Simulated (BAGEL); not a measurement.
**B3LYP/cc-pVDZ (density fitting with qzvpp-jkfit) run of CH3FGe (SMILES [CH3][Ge][F])**

Aim: the energy change on altering one bond length of CH3FGe at B3LYP/cc-pVDZ (density fitting with qzvpp-jkfit), from 2 runs. 

The results are computed with BAGEL 1.2.2.

1 further run of the same task is left out (set aside as unsound or not needed).

## Step 1: The structure to begin with

CH3FGe has 6 atoms, charge 0, and is taken as a singlet. As SMILES, `[CH3][Ge][F]`. The shape is that of a PBE0-D4/def2-TZVP optimisation.

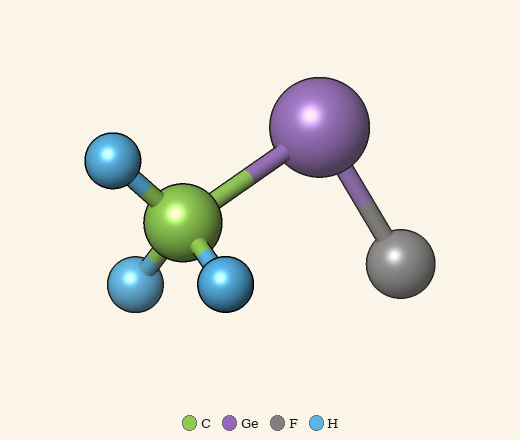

The structure, seen from a chosen angle (carbon green, germanium purple, fluorine grey, hydrogen blue).

## Step 2: A single-point energy at B3LYP/cc-pVDZ (density fitting with qzvpp-jkfit)

job.json reads:

```json
{ "bagel" : [

{
  "title" : "molecule",
  "basis" : "cc-pvdz.json",
  "df_basis" : "qzvpp-jkfit",
  "angstrom" : true,
  "geometry" : [
    { "atom" : "C", "xyz" : [   -0.297300,    0.450300,   -0.197800 ] },
    { "atom" : "Ge", "xyz" : [    1.362700,   -0.249000,    0.627600 ] },
    { "atom" : "F", "xyz" : [    0.852000,   -1.939400,    0.592000 ] },
    { "atom" : "H", "xyz" : [   -0.282700,    1.534200,   -0.326300 ] },
    { "atom" : "H", "xyz" : [   -1.150400,    0.170400,    0.429400 ] },
    { "atom" : "H", "xyz" : [   -0.442100,   -0.030400,   -1.171000 ] }
  ]
},
{ "title" : "ks", "xc_func" : "b3lyp" },
{ "title" : "print", "file" : "orbitals.molden", "orbitals" : true }

]}
```

The basis set cc-pVDZ is read from a file made from the Basis Set Exchange's data (not shown).

Command:

```bash
$ BAGEL_NUM_THREADS=1 BAGEL job.json > job.out
```

Log:

```text
* using 1 threads per process

  ===============================================================
  ===============================================================

  *** Geometry ***

  { "atom" : "C", "xyz" : [     -0.561816,      0.850944,     -0.373788 ] },
  { "atom" : "Ge", "xyz" : [      2.575130,     -0.470542,      1.185992 ] },
  { "atom" : "F", "xyz" : [      1.610047,     -3.664935,      1.118718 ] },
  { "atom" : "H", "xyz" : [     -0.534226,      2.899218,     -0.616618 ] },
  { "atom" : "H", "xyz" : [     -2.173941,      0.322009,      0.811448 ] },
  { "atom" : "H", "xyz" : [     -0.835448,     -0.057448,     -2.212869 ] },

  Number of auxiliary basis functions:      472

  Since a DF basis is specified, we compute 2- and 3-index integrals:
    o Being stored without compression. Storage requirement is 0.019 GB

  Number of basis functions:       70
  Number of electrons      :       50

    * METHOD: MOLECULE                             0.22

  *** Kohn-Sham DFT ***

    * Removing 9746 points whose weight is below 1.00e-10
    * Grid points: 79690

  === Nuclear Repulsion ===
   181.7766031298

       - DIIS with orbital gradients will be used.

  === KS iteration (b3lyp / cc-pvdz.json) ===
      0      -2195.36067727          0.11207050           0.26
      1      -2059.78927973          0.24030135           0.25
      2      -2151.03302738          0.14792708           0.25
      3      -2189.34672815          0.24459957           0.25
      4      -2213.99806094          0.06735925           0.25
      5      -2215.72956419          0.05470927           0.25
      6      -2216.62616814          0.01614692           0.24
      7      -2216.74454198          0.00994599           0.25
      8      -2216.79329973          0.00122101           0.25
      9      -2216.79388433          0.00042586           0.25
     10      -2216.79398284          0.00004632           0.25
     11      -2216.79398339          0.00002678           0.25
     12      -2216.79398370          0.00000222           0.24
     13      -2216.79398370          0.00000026           0.24
     14      -2216.79398370          0.00000014           0.25
     15      -2216.79398370          0.00000004           0.25
     16      -2216.79398370          0.00000000           0.26
    * SCF iteration converged.

    * Permanent dipole moment:
           (    0.052479,    -0.746305,     0.108653) a.u.

    * METHOD: KS                                   4.62

    * METHOD: PRINT                                0.01

  ===============================================================
```

It took 5.1 s on 1 thread of Arm Neoverse V1, shared host; peak memory 0.3 GiB.

## Step 3: The distorted shape

input.json reads:

```json
{ "bagel": [

{
  "title": "molecule",
  "basis": "cc-pvdz.json",
  "df_basis": "qzvpp-jkfit",
  "angstrom": true,
  "geometry": [
    { "atom": "C", "xyz": [       0.129228,       0.590243,      -0.511384 ] },
    { "atom": "Ge", "xyz": [       1.789228,      -0.109057,       0.314016 ] },
    { "atom": "F", "xyz": [       1.278528,      -1.799457,       0.278416 ] },
    { "atom": "H", "xyz": [       0.143828,       1.674143,      -0.639884 ] },
    { "atom": "H", "xyz": [      -1.150400,       0.170400,       0.429400 ] },
    { "atom": "H", "xyz": [      -0.015572,       0.109543,      -1.484584 ] }
  ]
},

{
  "title": "ks",
  "xc_func": "b3lyp"
},

{
  "title": "print",
  "file": "orbitals.molden",
  "orbitals": true
}

]}
```

The basis set cc-pVDZ is read from a file made from the Basis Set Exchange's data (not shown).

Command:

```bash
$ BAGEL_NUM_THREADS=1 BAGEL input.json > input.out
```

Log:

```text
* using 1 threads per process

  ===============================================================
  ===============================================================

  *** Geometry ***

  { "atom" : "C", "xyz" : [      0.244206,      1.115398,     -0.966376 ] },
  { "atom" : "Ge", "xyz" : [      3.381151,     -0.206088,      0.593404 ] },
  { "atom" : "F", "xyz" : [      2.416068,     -3.400481,      0.526130 ] },
  { "atom" : "H", "xyz" : [      0.271796,      3.163672,     -1.209206 ] },
  { "atom" : "H", "xyz" : [     -2.173941,      0.322009,      0.811448 ] },
  { "atom" : "H", "xyz" : [     -0.029427,      0.207006,     -2.805457 ] },

  Number of auxiliary basis functions:      472

  Since a DF basis is specified, we compute 2- and 3-index integrals:
    o Being stored without compression. Storage requirement is 0.019 GB

  Number of basis functions:       70
  Number of electrons      :       50

    * METHOD: MOLECULE                             0.21

  *** Kohn-Sham DFT ***

    * Removing 9165 points whose weight is below 1.00e-10
    * Grid points: 80271

  === Nuclear Repulsion ===
   179.6762461905

       - DIIS with orbital gradients will be used.

  === KS iteration (b3lyp / cc-pvdz.json) ===
      0      -2195.56332039          0.11106943           0.26
      1      -2061.65481145          0.24170959           0.25
      2      -2189.69650960          0.10159742           0.25
      3      -2178.20026403          0.12669024           0.25
      4      -2215.80666285          0.04126628           0.25
      5      -2216.56331165          0.01743407           0.25
      6      -2216.66672255          0.00983677           0.25
      7      -2216.72117701          0.00264287           0.25
      8      -2216.72239812          0.00184187           0.25
      9      -2216.72402848          0.00028731           0.25
     10      -2216.72406275          0.00008121           0.25
     11      -2216.72406555          0.00001471           0.25
     12      -2216.72406558          0.00001270           0.25
     13      -2216.72406563          0.00000914           0.25
     14      -2216.72406567          0.00000055           0.25
     15      -2216.72406567          0.00000039           0.25
     16      -2216.72406567          0.00000013           0.25
     17      -2216.72406567          0.00000004           0.25
     18      -2216.72406567          0.00000001           0.25
    * SCF iteration converged.

    * Permanent dipole moment:
           (   -0.102450,    -0.770871,     0.176698) a.u.

    * METHOD: KS                                   5.12

    * METHOD: PRINT                                0.01

  ===============================================================
```

Run time: 5.7 s. Hardware: 1 thread of Arm Neoverse V1, shared host; peak memory 0.31 GiB.

## Step 4: What came out

At B3LYP/cc-pVDZ (density fitting with qzvpp-jkfit):

| quantity | value |
| --- | --- |
| first shape: total energy | -2216.79398 Eh |
| first shape: dipole moment | 1.92 D |
| first shape: HOMO energy | -6.50 eV |
| first shape: LUMO energy | -2.47 eV |
| first shape: HOMO–LUMO gap | 4.04 eV |
| distorted shape: total energy | -2216.72407 Eh |
| distorted shape: dipole moment | 2.03 D |
| distorted shape: HOMO energy | -6.64 eV |
| distorted shape: LUMO energy | -2.64 eV |
| distorted shape: HOMO–LUMO gap | 4.01 eV |
| energy change with the C1–H5 bond stretched from 1.095 to 1.643 Å | 1.903 eV |

In words: With the C1–H5 bond stretched from 1.095 to 1.643 Å the energy rises by 1.90 eV (44 kcal/mol). The first shape isn't relaxed at this level, so the change isn't measured from a minimum.
